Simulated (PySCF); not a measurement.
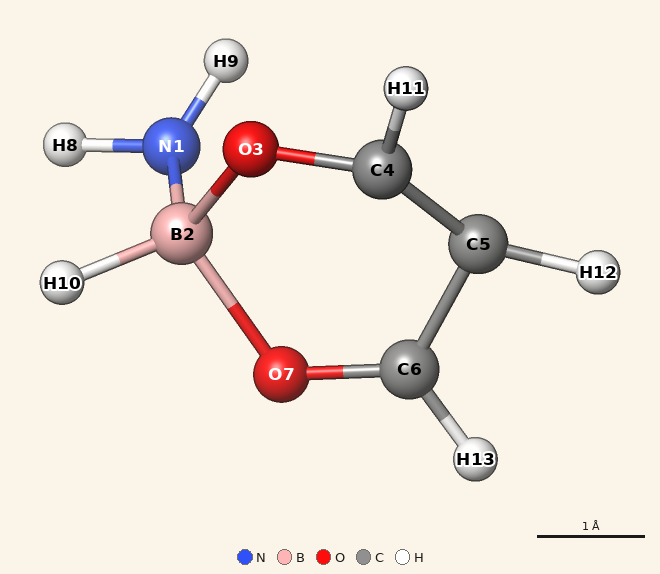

Numbered structure. Geometry: a frame of a GFN2-xTB molecular-dynamics simulation, not a minimum.

What are the angles N1–B2–O3, N1–B2–O7, N1–B2–H10, B2–N1–H9, B2–O3–C4, O3–B2–H10, O3–C4–C5, O3–C4–H11, C5–C4–H11, C5–C6–H13, O7–B2–H10, O7–C6–H13?

```tsv
angle	degrees
N1–B2–O3	113.2
N1–B2–O7	113.4
N1–B2–H10	109.2
B2–N1–H9	124.2
B2–O3–C4	116.9
O3–B2–H10	112.4
O3–C4–C5	127.3
O3–C4–H11	102.1
C5–C4–H11	127.8
C5–C6–H13	115.4
O7–B2–H10	104.0
O7–C6–H13	121.0
```

The PBE0/pcSseg-1 NMR shielding run behind this (13 atoms in its input) took 36 s (wall time) on one thread (processor not recorded).
